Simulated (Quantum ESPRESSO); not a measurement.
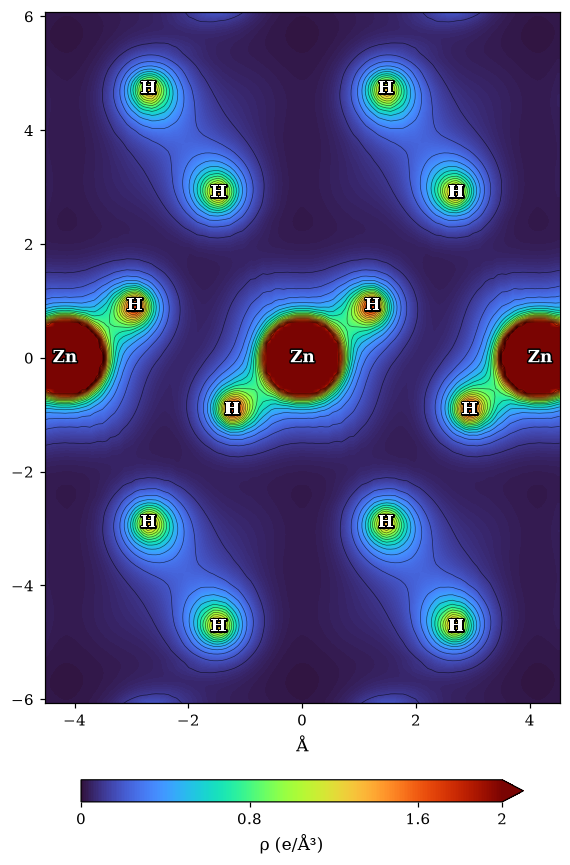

Figure 1: ZnH$_{6}$. Valence pseudo-density on the (100) plane of the conventional cell.

Space group R-3; a generated structure, not necessarily the stable one.

All numbers below come from Kohn-Sham DFT of a periodic cell, PBE, SSSP 1.3 efficiency PBE in Quantum ESPRESSO.

In a pseudopotential calculation such maps are meaningful between the atoms, not at the nuclei.

```xyz
21
Lattice="-2.0874 3.6154 0.0000 4.1748 0.0000 0.0000 0.0000 0.0000 -11.4381" Properties=species:S:1:pos:R:3 pbc="T T T"
Zn    2.0874    1.2051   -7.6254
Zn    0.0000    2.4103   -3.8127
Zn    0.0000    0.0000    0.0000
H     0.6158    1.0666  -10.5230
H     2.7032    2.2717   -6.7104
H     0.6158    3.4769   -2.8976
H     2.9432    0.0000  -10.5230
H     0.8558    1.2051   -6.7104
H    -1.2316    2.4103   -2.8976
H    -1.4716    2.5489  -10.5230
H     2.7032    0.1386   -6.7104
H     0.6158    1.3438   -2.8976
H     1.4716    0.1386   -8.5405
H    -0.6158    1.3438   -4.7277
H     1.4716    2.5489   -0.9150
H     3.3190    1.2051   -8.5405
H     1.2315    2.4103   -4.7277
H     1.2316    0.0000   -0.9150
H     1.4716    2.2717   -8.5405
H    -0.6158    3.4769   -4.7277
H    -0.6158    1.0666   -0.9150
```

Describe what can be read from this map.

- The section cuts through Zn and H sites.
- Zn–H (1.53 Å): ρ at the midpoint is about 1.2 e/Å³.
- Between the atoms the lowest density in this plane is 0.01 e/Å³.

Does the calculation make it a metal, or give it a gap?

It is gapped, with a Kohn–Sham gap of 0.90 eV on the k-point mesh, an upper bound to the gap of this method.

Run time: the PBE single point behind this (7 atoms in its input) took 78 s on one thread of Intel Xeon Platinum 8488C (Sapphire Rapids). The host was shared with other jobs. Quantum ESPRESSO was version 7.5.
